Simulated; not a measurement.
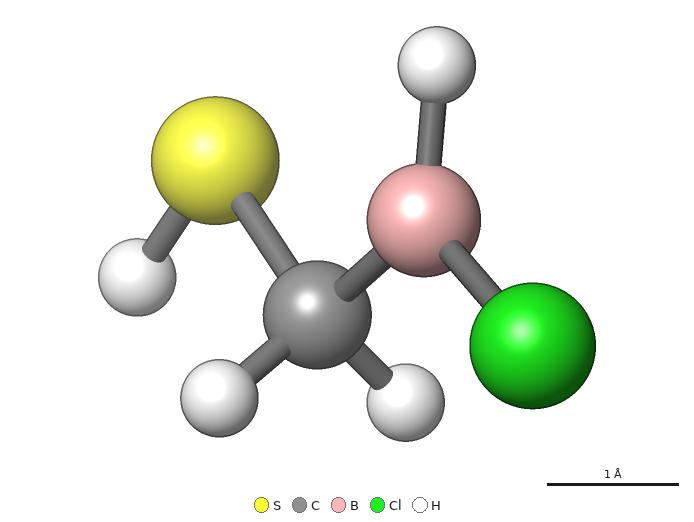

Every bond is drawn as one stick, whatever its order.

The geometry was computed by an optimisation with PBE0-D4/def2-TZVP.

Count the atoms of each element.

Answer. CH₄BClS, 8 atoms: 1 carbon, 4 hydrogen, 1 boron, 1 chlorine and 1 sulfur.

What is the point group of this geometry?

Answer. Cs.

How many bonds of each kind are drawn?

Answer. 2 C–H, 1 C–S, 1 C–B, 1 B–Cl, 1 S–H, 1 B–H.

The parts below concern this one geometry. Atoms keep their numbers from picture to picture.

**Geometry**

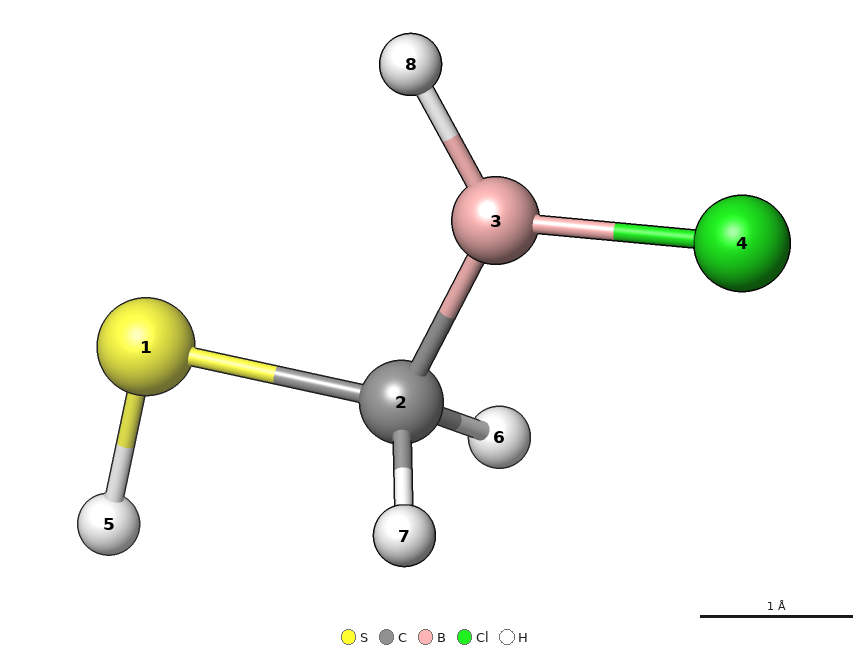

Give these bond angles: C2–S1–H5, S1–C2–B3, S1–C2–H6, B3–C2–H6, H6–C2–H7, C2–B3–Cl4, C2–B3–H8, Cl4–B3–H8.

```tsv
angle	degrees
C2–S1–H5	97.5
S1–C2–B3	111.5
S1–C2–H6	111.0
B3–C2–H6	108.3
H6–C2–H7	106.4
C2–B3–Cl4	118.7
C2–B3–H8	124.4
Cl4–B3–H8	116.9
```

**Vibrations**

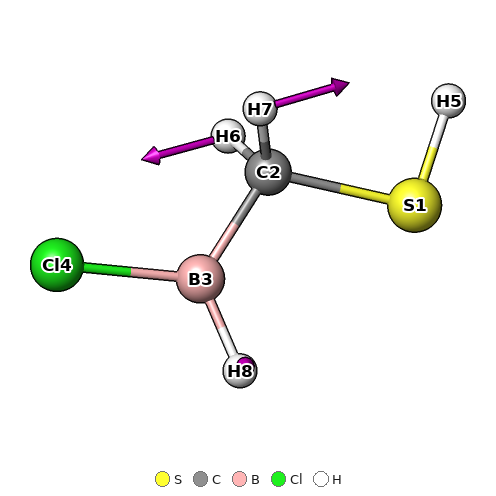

The arrows show one normal mode. Harmonic vibrations computed with RKS PBE0-D4/def2-TZVP at a stationary point of the same level.

Describe the motion.

Answer. Mostly angle bending.

At what wavenumber does it lie?

Answer. 1100 cm⁻¹; it is mode 12 of 18 counted from the lowest.

**Dipole moment**

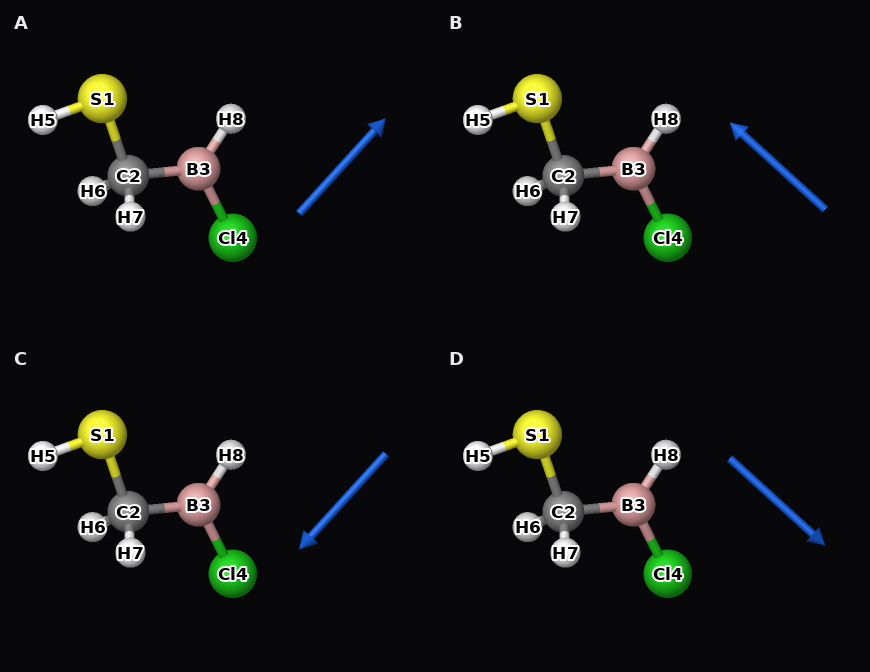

The same molecule four times, each with an arrow. Level of theory: RKS r2SCAN-D4/def2-TZVPP.

Which arrow points along the dipole moment, from the negative to the positive end?

Answer. C. The dipole moment is 1.46 D; it points from the side of H8 to the side of H6, H7 (the outermost atoms at the two ends).

**Charges**

The questions are on Mulliken charges. Properties computed with RKS PBE0-D4/def2-TZVP.

Which atom carries the highest charge (most positive or least negative)?

Answer. H5, H6, H7 (0.15 e).

And the lowest?

Answer. C2 (−0.22 e).

Give the Mulliken charges atom by atom.

| atom | value (e) |
| --- | --- |
| S1 | −0.21 |
| C2 | −0.22 |
| B3 | 0.05 |
| Cl4 | −0.12 |
| H5 | 0.15 |
| H6 | 0.15 |
| H7 | 0.15 |
| H8 | 0.05 |

Mulliken values depend strongly on the basis set and can even reverse the polarity of a bond.

Wall times with 8 atoms in the input: r2SCAN-D4/def2-TZVPP single point, 6.5 s; PBE0-D4/def2-TZVP relaxation, 2 min; PBE0-D4/def2-TZVP vibrational analysis, 2.8 min. They ran on 2 threads of Intel Xeon Platinum 8259CL. Launch command: `dft run in.yaml --threads 2 --pin off --events-out ev --progress --plain --max-ram 4352MiB`. The times give a sense of scale, and aren't a controlled comparison. The hosts were shared, and the program was a development build.
